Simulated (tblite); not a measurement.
# Run report: TiF₅ (charge −1), frequency calculation

System: TiF₅, charge −1.
Method: GFN1-xTB, R-SCC (tblite 0.8.0).

The geometry was optimised with GFN1-xTB.

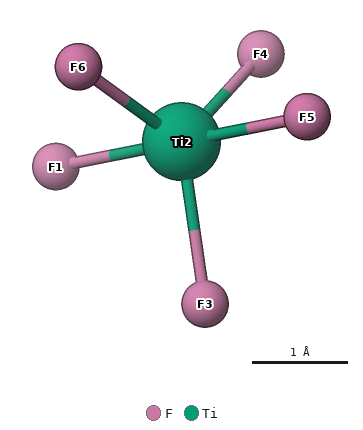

The input geometry (ball-and-stick view, seen at a tilt; atoms are numbered from 1 in the order of the input). Sticks mark near contacts. Bond lengths as drawn: F–Ti 1.73 to 1.75 Å.

## Input (script.py)
```python
import json
import numpy as np
from tblite.interface import Calculator
from tblite.interface import symbols_to_numbers
from ase.data import atomic_masses

symbols = list(map(str, np.loadtxt("molecule.xyz", skiprows=2, usecols=0, dtype=str, ndmin=1)))
numbers = np.array(symbols_to_numbers(symbols))
positions = np.loadtxt("molecule.xyz", skiprows=2, usecols=(1, 2, 3), ndmin=2) / 0.52917721

tb = Calculator("GFN1-xTB", numbers, positions, charge=-1, uhf=0)
tb.set("verbosity", 0)
tb.set("accuracy", 0.01)
wfn = tb.singlepoint()
h = 0.005  # bohr
n = positions.size
H, D = np.zeros((n, n)), np.zeros((n, 3))
for a in range(n):
    g, d = [], []
    for sign in (1, -1):
        x = positions.ravel().copy()
        x[a] += sign * h
        tb.update(x.reshape(-1, 3))
        y = tb.singlepoint()
        g.append(y.get('gradient').ravel())
        d.append(y.get('dipole'))
    H[a], D[a] = (g[0] - g[1]) / (2 * h), (d[0] - d[1]) / (2 * h)
mass = np.repeat(atomic_masses[numbers], 3)
H = (H + H.T) / 2 / np.sqrt(np.outer(mass, mass))
# project out translations and rotations
com = positions - atomic_masses[numbers] @ positions / atomic_masses[numbers].sum()
T = [np.tile(v, len(numbers)) for v in np.eye(3)] + [np.cross(com, v).ravel() for v in np.eye(3)]
U, sv, _ = np.linalg.svd((np.array(T) * np.sqrt(mass)).T)
Q = U[:, (sv > 1e-3 * sv.max()).sum():]
w, V = np.linalg.eigh(Q.T @ H @ Q)
freq = np.sign(w) * np.sqrt(np.abs(w)) * 5140.487
inten = (((Q @ V).T / np.sqrt(mass)) @ D) ** 2
inten = inten.sum(axis=1) * 974.88
print(f"E = {wfn.get('energy'):.8f} Eh, max gradient {np.abs(wfn.get('gradient')).max():.2e} Eh/bohr")
print("mode   frequency/cm^-1   IR/(km/mol)")
for i, (v, s) in enumerate(zip(freq, inten), 1):
    print(f"{i:4d} {v:14.2f} {s:14.3f}")
zpe = freq[freq > 0].sum() / 2 / 219474.63
print(f"imaginary modes: {(freq < -10).sum()}, zero-point energy {zpe:.6f} Eh = {zpe * 2625.4996:.4f} kJ/mol")
out = {k: np.asarray(wfn.get(k)).tolist() for k in ("energy", "gradient", "charges", "dipole", "orbital-energies", "orbital-occupations")}
out.update(symbols=symbols, positions=(positions * 0.529177210903).tolist(), frequencies=freq.tolist(), intensities=inten.tolist(), zpe=zpe)
json.dump(out, open("results.json", "w"))
```

## File molecule.xyz
```
6

F     -0.920422    -1.180138     0.911804
Ti     0.000026    -0.000024     0.000010
F      1.469394    -0.791732     0.459037
F     -0.824226    -0.474584    -1.446308
F      0.920810     1.179765    -0.911859
F     -0.645582     1.266712     0.987418
```

Launched with:
```bash
python script.py
```

## The program's output
```
E = -27.50648053 Eh, max gradient 2.45e-05 Eh/bohr
mode   frequency/cm^-1   IR/(km/mol)
   1          85.48          0.120
   2          85.65          0.121
   3         248.14         60.268
   4         248.20         60.253
   5         274.29          0.000
   6         274.41          0.000
   7         285.35         51.716
   8         371.95          0.000
   9         485.40          0.000
  10         545.48        168.465
  11         545.51        168.548
  12         546.56        293.303
imaginary modes: 0, zero-point energy 0.009104 Eh = 23.9038 kJ/mol
```

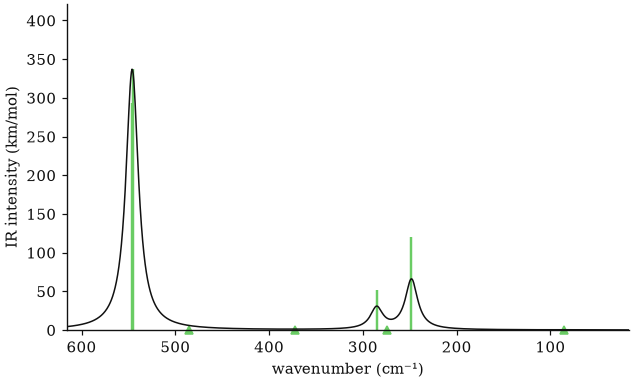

Harmonic infrared spectrum, unscaled: sticks (degenerate modes added up, dark ones marked on the axis) with a Lorentzian envelope of 16 cm⁻¹ full width, scaled to the tallest stick. 12 modes from 85 to 547 cm⁻¹, none imaginary. The strongest line is at 545 cm⁻¹ (337 km/mol). All modes, in cm⁻¹ (km/mol): 85 (0.1), 86 (0.1), 248 (60), 248 (60), 274 (0.0), 274 (0.0), 285 (52), 372 (0.0), 485 (0.0), 545 (168), 546 (169), 547 (293).

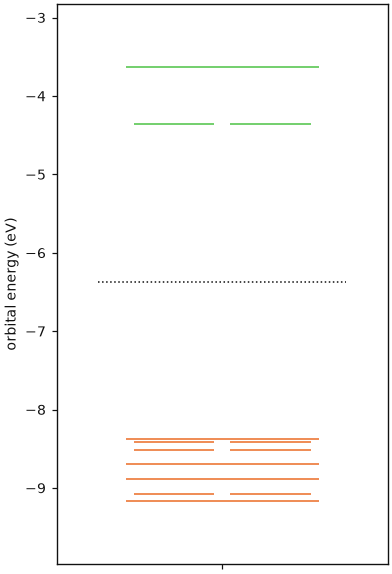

Orbital energies near the frontier; the dotted line parts filled from empty levels, and levels within 0.02 eV of each other stand side by side. Highest filled −8.37 eV, lowest empty −4.36 eV, 4.01 eV apart.

## Key numbers

```csv
quantity,value
outcome,converged
total energy,−27.506481 hartree
basis functions,29
largest force,0.002 eV/Å
HOMO,−8.37 eV
LUMO,−4.36 eV
zero-point energy,0.009104 hartree
"wavenumbers, lowest and highest",85 and 547 cm⁻¹
hardware,"1 thread of Intel Xeon @ 2.70GHz, 189 GiB of memory available, shared host"
peak memory,0.067 GiB
```

The tblite run behind this (6 atoms in its input) took 0.43 s of wall time on one thread of Intel Xeon at 2.7 GHz. The machine was shared with other jobs, which can slow a run.
